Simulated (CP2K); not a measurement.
# C 1s spectrum of thiirane

The C K edge of one free molecule of thiirane (C₂H₄S), computed by linear-response time-dependent DFT in CP2K (PBE with 45 % exact exchange, aug-cc-pVTZ basis) at a relaxed geometry; the core level is corrected by the GW2X method. Each line is drawn as a Gaussian of 0.6 eV full width. The dashed line marks the ionisation threshold.

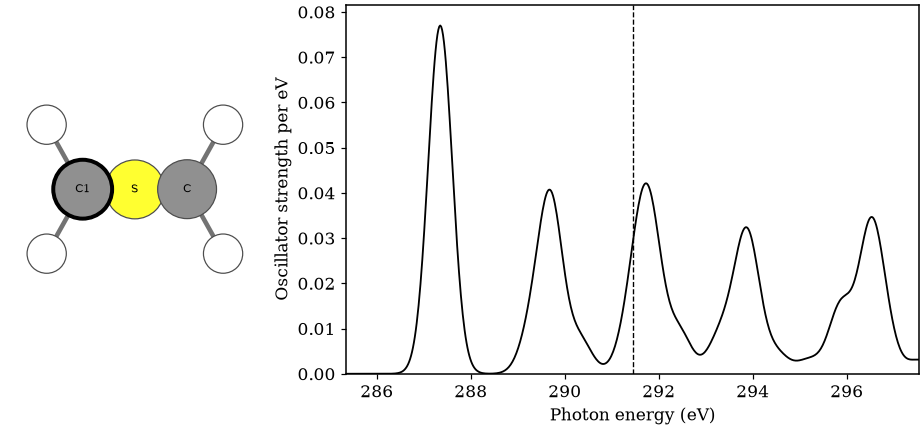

The first maximum lies at 287.4 eV, 4.1 eV below the threshold at 291.5 eV. C1 stands for two atoms with the same bonds; the curves are for one atom. Against measured spectra such C 1s lines come out up to 2.5 eV too high, by how much varies from molecule to molecule. Vibrations aren't included. Lines above the threshold stand for a continuum and depend on the basis set.

Cost of the run (CP2K, core-level spectrum, PBEh(45%), all-electron, C2H4S, 7 atoms, basis aug-cc-pVTZ): 38 s of wall time on 2 threads of Arm Neoverse V1, shared host.
